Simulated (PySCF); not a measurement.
# C5H12OSi: what the fields show

The calculation's input:

```
{"job": {"kind": "uv", "xc": "PBE0", "basis": "def2-SVPD", "nstates": 8, "ntriplets": 3}, "charge": 0, "multiplicity": 1}
C      2.581908     0.066716     0.283687
O      1.481646     0.921658     0.089902
C      0.426107     0.297072    -0.567993
C     -0.962499     0.788482    -0.322863
C     -1.204435     1.940226     0.617734
C     -0.540614    -0.555267     0.223438
Si    -1.210656    -2.164026    -0.472274
H      2.305973    -0.808742     0.883626
H      3.338383     0.646914     0.808690
H      2.986003    -0.280007    -0.675806
H      0.684671    -0.035333    -1.574648
H     -1.624061     0.777015    -1.182221
H     -1.158474     2.884065     0.077504
H     -0.443933     1.953738     1.393542
H     -2.186555     1.852470     1.080532
H     -0.343202    -0.542038     1.290413
H     -1.353820    -2.039472    -1.924595
H     -0.271127    -3.245952    -0.163791
H     -2.515119    -2.448268     0.127660
```

Command:

```sh
OMP_NUM_THREADS=1 python probes_run.py task.json out
```

Geometry: GFN2-xTB.

All numbers below come from PBE0/def2-SVPD, SCF density, gas phase in PySCF.

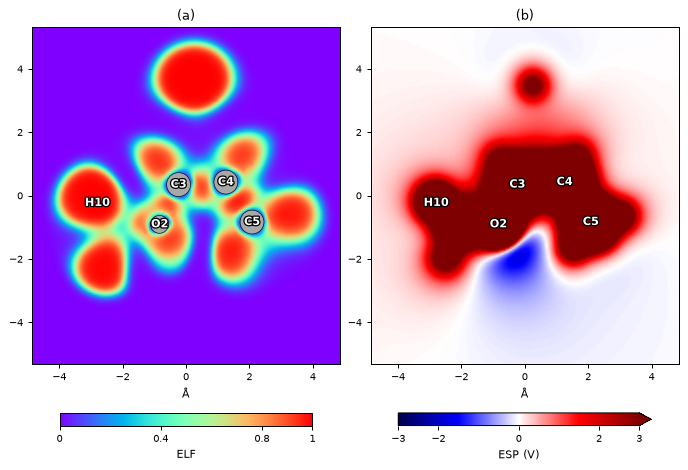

Figure 1. (a) ELF; (b) electrostatic potential on the plane of atoms C3, C4 and C5. Grey discs cover the atomic cores in the ELF map.

Describe what can be read from this map.

Answer. The section cuts through O, C and H sites.
C–O (1.39 Å): the ELF peaks at about 0.90 between the atoms (a shared but strongly polarised pair).
C–C (1.49 Å): the ELF peaks at about 0.90 between the atoms (a covalent bond).
The ELF also peaks beside O2, away from the bonds: lone-pair regions.
In this plane, outside the dense part of the molecule, the potential is most negative (−1.7 V) near O2.

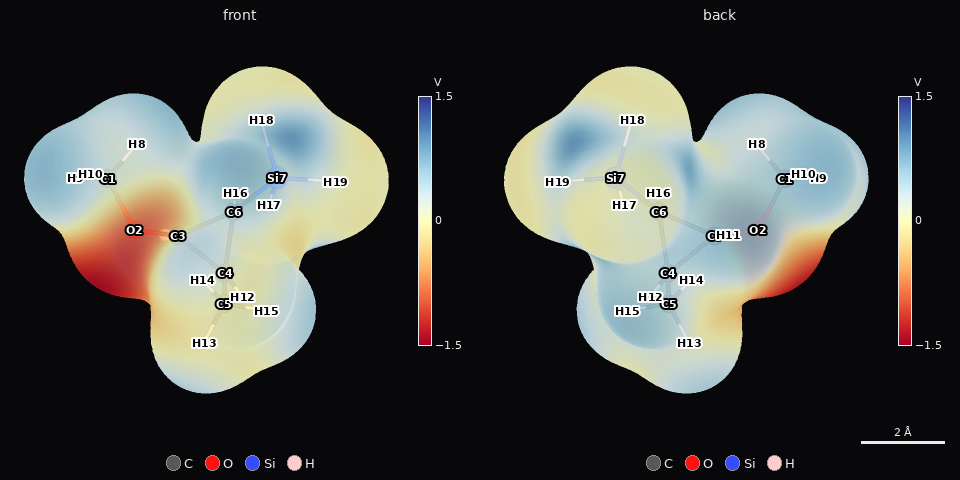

Figure 2. The electrostatic potential painted on the density surface at 0.002 e/bohr³, seen from the front and from behind; red is negative and blue positive.

Where is the surface potential most negative and most positive?

Answer. The most negative region (about −1.4 V) lies over O2, the most positive (about +0.9 V) over Si7. O2 is a likely acceptor of a hydrogen bond.

Run time: the TDDFT PBE0/def2-SVPD run behind this (19 atoms in its input) took 96 s of wall time on one thread of Arm Neoverse N1, with a peak memory of 1 GiB. The host was shared with other jobs, which can slow a run.
